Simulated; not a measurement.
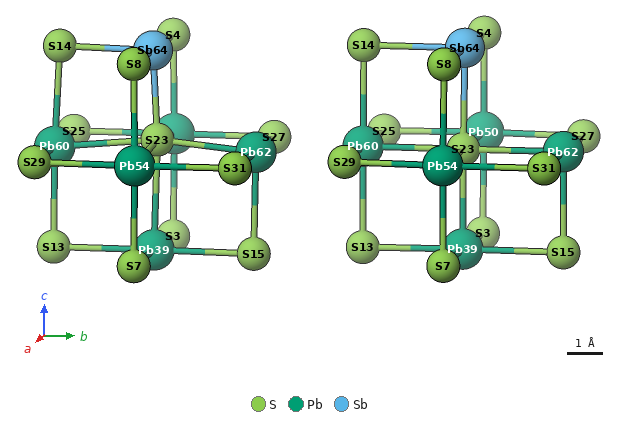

Two geometries of a defect cell of composition S₃₂Pb₃₁Sb (cell charge −1), drawn at one scale. One is the start of a relaxation, the other its converged end. A ball-and-stick model of the atoms within 4.2 Å of the atom that moves most (axes of the cell of the calculation (origin shifted)), seen slightly off an axis.

Method: DFT, PBEsol, PAW, plane waves. Set-up: plane-wave cutoff 420 eV; k-point mesh 1 × 1 × 1; mesh shifted by (0.25, 0.25, 0.25); collinear spin; atoms relaxed in a fixed cell; force threshold 0.03 eV/Å; at most 80 steps.

Question: Which geometry has the lower energy?

Answer: The left one is the relaxed one. The atoms of the start lie slightly off their symmetric places, so part of the fall in energy undoes that. After 7 geometry steps the energy has fallen by 0.398 eV per cell of the calculation. The largest force component goes from 0.37 to 0.018 eV/Å. S23 moves most: 0.30 Å along [0 1 3]. By element the largest moves are S 0.30 Å, Sb 0.11 Å, Pb 0.07 Å. The lattice vectors keep their values. Near-neighbour distances that change, for instance: S23–Sb64 2.964 → 2.611 Å, S23–Pb39 2.934 → 3.242 Å, S8–Sb64 2.926 → 2.621 Å, S14–Sb64 2.981 → 2.739 Å. Among the angles between lasting bonds that change: Pb50–S23–Pb54 179.7° → 167.8°, Pb60–S23–Pb62 179.5° → 168.9°, Pb62–S23–Sb64 88.9° → 98.4°. The program noted that the starting moments weren't kept. The run took 10 s on 1 × NVIDIA GB200 with 8 threads of Arm Neoverse-V2, peak memory 2.2 GiB.

Limits of the set-up: the cell is charged, on a uniform background, and energies carry no finite-size correction.
